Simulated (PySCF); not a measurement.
## Run report: C₄H₁₀F₄O₂Zr, geometry relaxation

C₄H₁₀F₄O₂Zr (ZrF4(dme)), computed with PBE0-D3(BJ)/def2-SVP geometry optimisation, gas phase (PySCF 2.14.0).

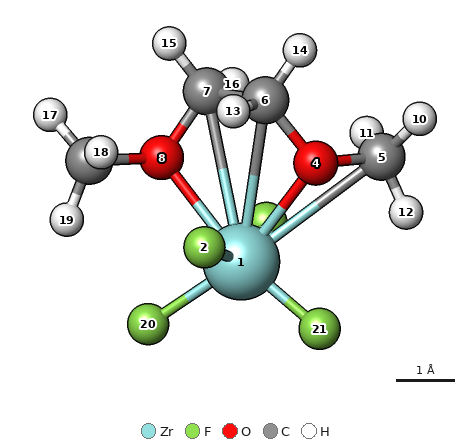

*The input geometry (ball-and-stick view, seen at a tilt; atoms are numbered from 1 in the order of the input). Sticks mark near contacts.*

### The input
```
{"job": {"xc": "PBE0", "basis": "def2-SVP", "d3": "d3bj", "grid": 1, "maxiter": 40, "shake": 0.03, "kind": "geom"}, "charge": 0, "multiplicity": 1}
Zr    -1.131280    -1.263480     0.010130
F     -0.784170    -0.953170     1.823780
F     -1.001670    -0.766580    -1.859180
O      1.100950    -0.992610    -0.007740
C      1.639370    -1.527730    -1.191760
C      1.317810     0.353750     0.334400
C      0.384620     1.320850    -0.327300
O     -0.942290     1.022160    -0.020370
C     -1.513060     1.671220     1.209790
H      2.720310    -1.587010    -0.954380
H      1.423340    -0.900210    -2.016160
H      1.243410    -2.500610    -1.299020
H      1.141950     0.428740     1.403940
H      2.315900     0.575360     0.078430
H      0.575950     2.325570    -0.029240
H      0.423330     1.278520    -1.397090
H     -1.565500     2.769360     0.969380
H     -0.931230     1.470730     2.059440
H     -2.514150     1.215560     1.304840
F     -3.119660    -0.886380     0.173270
F     -0.970670    -3.038050    -0.194750
```

The first line tells a small driver script what to run in PySCF; the rest is the geometry in Å.

Run on 2 CPU threads, shared host.

Run as:
```bash
OMP_NUM_THREADS=2 python <driver script> task.json out
```

### Log
```
step   0  E = -754.35768018  max force = 0.091229
step   1  E = -754.39655238  max force = 0.023013
step   2  E = -754.40102583  max force = 0.013379
step   3  E = -754.40245480  max force = 0.008376
step   4  E = -754.40277051  max force = 0.003347
step   5  E = -754.40299560  max force = 0.001339
step   6  E = -754.40309046  max force = 0.002472
step   7  E = -754.40318800  max force = 0.002499
step   8  E = -754.40323599  max force = 0.000979
step   9  E = -754.40326067  max force = 0.001006
step  10  E = -754.40327407  max force = 0.000850
step  11  E = -754.40328227  max force = 0.000400
optimisation converged
```

### Trajectory as extended XYZ (Å, eV, eV/Å), 5 of the 12 frames kept, from step=0 to step=11
```
21
Properties=species:S:1:pos:R:3:forces:R:3 step=0 energy=-20527.11803
Zr   -1.1313   -1.2635    0.0101   -4.6912   3.1390  -1.0816
F    -0.7842   -0.9532    1.8238    0.5988   0.3996   2.2962
F    -1.0017   -0.7666   -1.8592    0.4890   0.0535  -0.6248
O     1.1010   -0.9926   -0.0077   -1.6397  -0.2153   0.4788
C     1.6394   -1.5277   -1.1918    2.3338   0.8924   1.5628
C     1.3178    0.3538    0.3344   -0.3892   0.1326   0.1580
C     0.3846    1.3209   -0.3273   -0.4475  -0.4674  -0.1493
O    -0.9423    1.0222   -0.0204   -1.3165   0.6278   2.2073
C    -1.5131    1.6712    1.2098   -0.6852   0.5183  -3.4194
H     2.7203   -1.5870   -0.9544   -0.0089  -0.1890  -0.7531
H     1.4233   -0.9002   -2.0162   -0.2326   0.6710  -1.3614
H     1.2434   -2.5006   -1.2990   -0.6202  -1.3852  -0.2992
H     1.1420    0.4287    1.4039    0.3000  -0.1964   0.4894
H     2.3159    0.5754    0.0784    1.8305   0.6496  -0.1356
H     0.5759    2.3256   -0.0292    0.6544   1.2486   0.4009
H     0.4233    1.2785   -1.3971    0.2921  -0.0644  -1.1012
H    -1.5655    2.7694    0.9694   -0.0816  -0.7926   0.3422
H    -0.9312    1.4707    2.0594    1.1475  -0.4030   1.4701
H    -2.5141    1.2156    1.3048    0.2261   0.2246  -0.0359
F    -3.1197   -0.8864    0.1733    1.6805  -0.3882  -0.0302
F    -0.9707   -3.0381   -0.1948    0.5600  -4.4555  -0.4141
21
Properties=species:S:1:pos:R:3:forces:R:3 step=3 energy=-20528.33641
Zr   -1.3362   -1.3564    0.0165   -0.4307   0.0699  -0.0250
F    -0.8680   -1.0098    1.8739    0.0310   0.0394   0.0599
F    -0.9895   -0.9178   -1.8454    0.0671   0.0554  -0.0824
O     1.0160   -0.9809   -0.0318    0.0222   0.1141  -0.1944
C     1.7085   -1.4358   -1.1887   -0.0194  -0.0417   0.0788
C     1.3247    0.3534    0.3565    0.0011  -0.0447   0.0598
C     0.3736    1.3213   -0.3169    0.0277   0.0982  -0.0129
O    -0.9655    1.0125    0.0393    0.1026  -0.0841   0.0793
C    -1.4708    1.7219    1.1565   -0.0893   0.0914   0.0972
H     2.7863   -1.4698   -0.9683    0.0299  -0.0170  -0.0401
H     1.5038   -0.7931   -2.0582    0.0162  -0.0231   0.0110
H     1.3427   -2.4480   -1.4045    0.0312   0.0273   0.0149
H     1.2072    0.3870    1.4490   -0.0073   0.0027  -0.0029
H     2.3739    0.5897    0.1096   -0.0375  -0.0328  -0.0161
H     0.6117    2.3604   -0.0311   -0.0185  -0.0334  -0.0189
H     0.4295    1.2414   -1.4123    0.0164  -0.0243   0.0074
H    -1.4816    2.8015    0.9356    0.0096  -0.0133  -0.0023
H    -0.8862    1.5188    2.0673    0.0123  -0.0002  -0.0252
H    -2.4990    1.3760    1.3174   -0.0094  -0.0165  -0.0257
F    -3.2214   -1.0074    0.1549    0.1568   0.0002  -0.0321
F    -1.1464   -3.2488   -0.1489    0.0881  -0.1674   0.0696
21
Properties=species:S:1:pos:R:3:forces:R:3 step=6 energy=-20528.35371
Zr   -1.3671   -1.3472   -0.0143    0.1271  -0.0053  -0.0337
F    -0.9078   -0.9843    1.8442   -0.0447  -0.0121   0.0021
F    -0.9494   -0.9161   -1.8686   -0.0414  -0.0107   0.0221
O     1.0073   -0.9674   -0.0403   -0.0538   0.0030   0.0143
C     1.7477   -1.4627   -1.1435    0.0122  -0.0050  -0.0090
C     1.3174    0.3599    0.3602    0.0307  -0.0463   0.0296
C     0.3725    1.3304   -0.3172   -0.0167  -0.0360   0.0039
O    -0.9653    1.0128    0.0407   -0.0052   0.0061  -0.0116
C    -1.4968    1.7359    1.1406    0.0202  -0.0188  -0.0260
H     2.8204   -1.4782   -0.8924   -0.0069   0.0036   0.0095
H     1.5710   -0.8655   -2.0505   -0.0011   0.0070  -0.0052
H     1.4036   -2.4878   -1.3249   -0.0039  -0.0148   0.0031
H     1.1883    0.3902    1.4517    0.0021   0.0029   0.0021
H     2.3694    0.5862    0.1234    0.0031   0.0318  -0.0186
H     0.6019    2.3712   -0.0386    0.0071   0.0130   0.0068
H     0.4325    1.2358   -1.4111    0.0007   0.0082  -0.0041
H    -1.4979    2.8123    0.9075   -0.0095   0.0032  -0.0011
H    -0.9293    1.5390    2.0629   -0.0060   0.0015   0.0035
H    -2.5285    1.3893    1.2757   -0.0040   0.0087   0.0065
F    -3.2460   -0.9894    0.0680   -0.0188   0.0026  -0.0156
F    -1.1307   -3.2482   -0.1031    0.0089   0.0572   0.0214
21
Properties=species:S:1:pos:R:3:forces:R:3 step=8 energy=-20528.35767
Zr   -1.3577   -1.3409   -0.0330   -0.0245   0.0028   0.0276
F    -0.9615   -0.9541    1.8359   -0.0027  -0.0060   0.0015
F    -0.9318   -0.9264   -1.8887    0.0134  -0.0071   0.0117
O     1.0037   -0.9612   -0.0166   -0.0376  -0.0200   0.0207
C     1.7656   -1.4860   -1.0910    0.0205  -0.0103  -0.0334
C     1.3140    0.3677    0.3750    0.0077   0.0199   0.0259
C     0.3778    1.3326   -0.3231    0.0109   0.0044   0.0006
O    -0.9642    1.0139    0.0147   -0.0199   0.0329   0.0005
C    -1.5204    1.7451    1.0983    0.0298  -0.0230  -0.0503
H     2.8328   -1.4944   -0.8178   -0.0026   0.0030   0.0068
H     1.6073   -0.9124   -2.0173   -0.0023  -0.0105   0.0119
H     1.4252   -2.5172   -1.2482   -0.0016   0.0173  -0.0025
H     1.1687    0.4097    1.4644    0.0138  -0.0013  -0.0022
H     2.3691    0.5955    0.1498   -0.0194  -0.0086  -0.0169
H     0.6030    2.3756   -0.0454   -0.0110  -0.0117  -0.0028
H     0.4547    1.2333   -1.4158    0.0087   0.0048   0.0052
H    -1.5249    2.8184    0.8523   -0.0028   0.0071   0.0025
H    -0.9684    1.5607    2.0322   -0.0082   0.0037   0.0026
H    -2.5522    1.3938    1.2180   -0.0057   0.0018   0.0071
F    -3.2437   -1.0007   -0.0048    0.0250  -0.0137   0.0044
F    -1.0836   -3.2372   -0.0686    0.0084   0.0143  -0.0208
21
Properties=species:S:1:pos:R:3:forces:R:3 step=11 energy=-20528.35893
Zr   -1.3490   -1.3478   -0.0245   -0.0198   0.0033  -0.0012
F    -0.9744   -0.9389    1.8442    0.0032   0.0017  -0.0009
F    -0.9126   -0.9453   -1.8804   -0.0001   0.0018   0.0025
O     1.0020   -0.9622    0.0061    0.0206  -0.0007  -0.0075
C     1.7725   -1.4924   -1.0619   -0.0111   0.0038   0.0197
C     1.3110    0.3706    0.3886   -0.0032  -0.0024  -0.0043
C     0.3812    1.3299   -0.3260   -0.0056  -0.0024  -0.0017
O    -0.9660    1.0137   -0.0064    0.0152  -0.0150  -0.0111
C    -1.5394    1.7591    1.0555   -0.0148   0.0098   0.0171
H     2.8367   -1.5007   -0.7782    0.0022  -0.0022  -0.0013
H     1.6209   -0.9215   -1.9902    0.0030   0.0041  -0.0040
H     1.4299   -2.5221   -1.2192    0.0000  -0.0062   0.0017
H     1.1665    0.4221    1.4774   -0.0042   0.0024   0.0000
H     2.3654    0.5943    0.1595    0.0060   0.0036  -0.0005
H     0.6004    2.3744   -0.0518    0.0033   0.0035   0.0033
H     0.4759    1.2249   -1.4166   -0.0018   0.0009  -0.0025
H    -1.5440    2.8294    0.7951    0.0015  -0.0027  -0.0036
H    -1.0031    1.5918    2.0019    0.0029  -0.0010  -0.0033
H    -2.5727    1.4083    1.1673    0.0023  -0.0008  -0.0050
F    -3.2387   -1.0321   -0.0140   -0.0022   0.0008   0.0068
F    -1.0491   -3.2396   -0.0560    0.0027  -0.0023  -0.0042
```

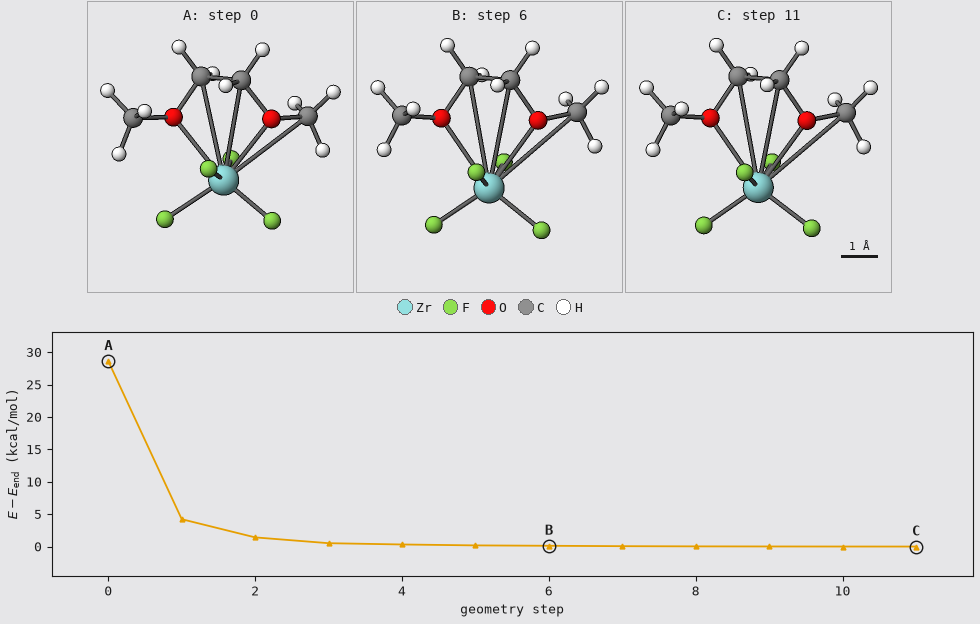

*Frames of the relaxation (ball-and-stick view, seen at a tilt) above the curves, on which the letters mark them (steps are counted from 0).*

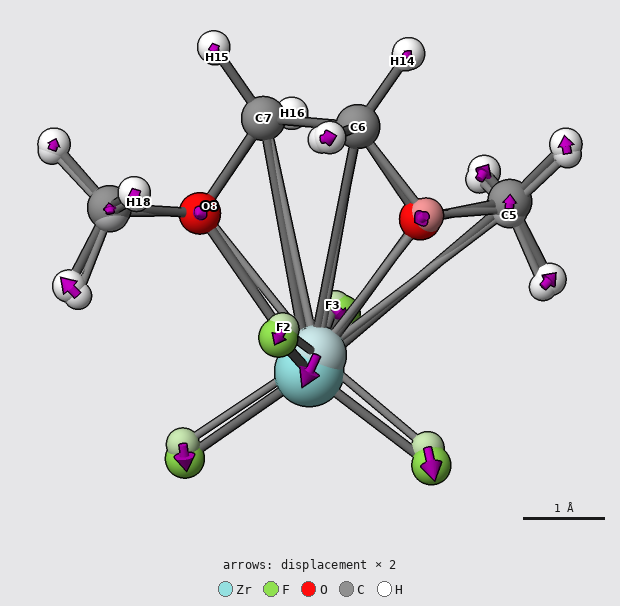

*Start (faint) and end (solid) with the displacements as pink arrows, magnified 2 times (ball-and-stick view, seen at a tilt). The two geometries are laid on each other by the best rigid fit.*

The largest moves after the best rigid fit, 0.24 Å, are those of Zr1 and F21. By element the largest moves are Zr 0.24 Å, F 0.23 Å, H 0.17 Å, O 0.13 Å, C 0.10 Å. Among the contacts that change: Zr1–C5 3.032 → 3.293 Å, Zr1–C6 2.953 → 3.194 Å, Zr1–C7 3.015 → 3.202 Å, Zr1–O4 2.249 → 2.383 Å. Among the angles that change: Zr1–O4–C5 109.9° → 117.7°, O4–C5–H10 102.3° → 109.5°, Zr1–O4–C6 105.5° → 111.7°. After 11 geometry steps the energy has fallen by 28.6 kcal/mol. The largest force component goes from 4.7 to 0.021 eV/Å. (Atoms are counted from 1 in the order of the input.)

### Key numbers

| quantity | value |
| --- | --- |
| outcome | converged |
| total energy | −754.403282 hartree |
| dipole moment | 7.68 D |
| point group | C2 |
| wall time | 3.4 min (CPU time 8.3 min) |
| peak memory | 1.5 GiB |

Hardware used: 2 threads of AMD EPYC 7B13. The machine was shared with other jobs.
